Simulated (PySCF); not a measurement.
**Two runs on CHBMgSe**

System: CHBMgSe.
Method of the first run: RKS PBE-D4/def2-TZVPP, density fitting (PySCF 2.14.0).

The geometry comes from this level: PBE0-D4/def2-TZVP. Text and figures count atoms from 1; the logs count them from 0 in places.

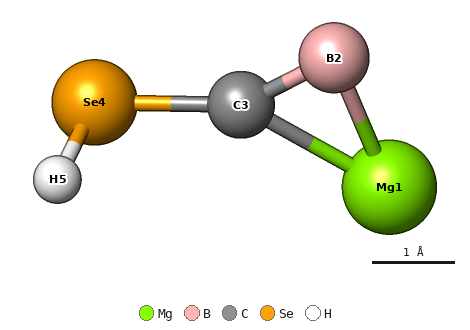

Figure 1. The structure as given in the input (ball-and-stick view, seen at a tilt; atoms are numbered from 1 in the order of the input). Sticks mark near contacts. Bond lengths as drawn: B–C 1.40 Å, B–Mg 2.09 Å, C–Mg 2.17 Å, C–Se 1.84 Å and H–Se 1.48 Å.

**Input file, the first run**
```python
import json, numpy as np
from pyscf import gto, scf, dft, mp, cc
EV, BOHR = 27.211386245988, 0.529177210903
mol = gto.M(atom="""
Mg 0.542279 -0.418240 -0.440546
B -1.168184 0.563496 0.238509
C -0.928107 -0.475611 1.150950
Se -1.451153 -1.531847 2.565988
H -0.659754 -0.874497 3.627113
""", basis="def2-tzvpp", charge=0, spin=0, max_memory=4335, verbose=0)
def mean_field(mol, dm=None):
    mf = dft.RKS(mol, xc="pbe").density_fit()
    mf.conv_tol = 1e-9; mf.grids.level = 4
    mf.kernel(dm0=dm)
    if not mf.converged: mf = mf.newton().run(mf.mo_coeff, mf.mo_occ)
    assert mf.converged
    return mf
def d4(mol):
    from pyscf.dispersion.dftd4 import DFTD4Dispersion
    real = gto.M(atom=[(mol.atom_pure_symbol(i), mol.atom_coord(i)) for i in range(5)], unit='B', charge=mol.charge, spin=None, basis='def2-svp', verbose=0)
    r = DFTD4Dispersion(real, xc="pbe", atm=True).get_dispersion(grad=True); return r["energy"], r["gradient"]
def energy_and_gradient(mol, dm=None):
    mf = mean_field(mol, dm); e, g = d4(mol)
    return mf, (mf.e_tot + e) * EV, (mf.nuc_grad_method().kernel()[:5] + g) * EV / BOHR
out = {}
mf = mean_field(mol); e = d4(mol)[0]
out.update(energy=(mf.e_tot + e) * EV, converged=True, dispersion=e * EV)
out['s2'] = mf.spin_square()[0]; out['nelec'] = mol.nelec
print(f"Total energy {out['energy']:.6f} eV, <S^2> {out['s2']:.4f}")
json.dump(out, open("out.json", "w"), default=float)
```

Launched with:
```bash
OMP_NUM_THREADS=2 python run.py
```

Hardware: 2 threads of Arm Neoverse V1, 23 GiB of memory available, shared host.

**Output (the first run)**
```
Total energy -72505.044010 eV, <S^2> 0.0000
```

The input of the second run differs as follows (lines with − go, lines with + come):
```diff
-    mf = dft.RKS(mol, xc="pbe").density_fit()
+    mf = dft.RKS(mol, xc="pbe0").density_fit()
-    r = DFTD4Dispersion(real, xc="pbe", atm=True).get_dispersion(grad=True); return r["energy"], r["gradient"]
+    r = DFTD4Dispersion(real, xc="pbe0", atm=True).get_dispersion(grad=True); return r["energy"], r["gradient"]
```

Predict how the results change.

The total energies belong to different models, so their difference says nothing on which is more stable or more accurate. The functional changes from PBE to PBE0.

**Output (the second run)**
```
Total energy -72507.464559 eV, <S^2> 0.0000
```

**The two runs side by side**

| quantity | the first run | the second run |
| --- | --- | --- |
| outcome | converged | converged |
| total energy (hartree) | −2664.511222 | −2664.600175 |
| basis functions | 156 | 156 |
| wall time (shared host) | 16 s | 14 s |
